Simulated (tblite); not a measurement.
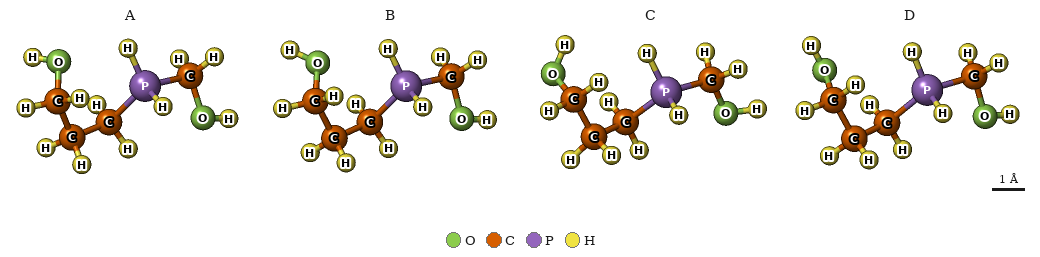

4 geometries from one relaxation of C$_{4}$H$_{12}$O$_{2}$P (charge +1), in shuffled order. A ball-and-stick model, seen at a tilt.

Level of theory: tblite, GFN2-xTB geometry optimisation, gas phase. 

Put them in the order of the run, from the start to the converged end.

C, D, B, A. They are steps 0, 17, 42, 97, at +1.029 eV, +0.250 eV, +0.054 eV relative to the last. The atom that moves furthest after the best rigid fit is an O atom (0.98 Å). Largest moves by element: O 0.98 Å, H 0.65 Å, P 0.20 Å, C 0.20 Å. Among the contacts that change: H–P 1.427 → 1.374 Å, C–C 1.495 → 1.536 Å, H–O 1.005 → 0.965 Å, C–H 1.124 → 1.089 Å. Bond angles that change, for instance: P–C–O 114.6° → 100.3°, C–P–H 106.9° → 116.4°, O–C–H 113.6° → 105.7°. Groups turn about C–O by about 155°, C–C by about 30°, C–O by about 25°. After 97 geometry steps the energy has fallen by 1.029 eV.
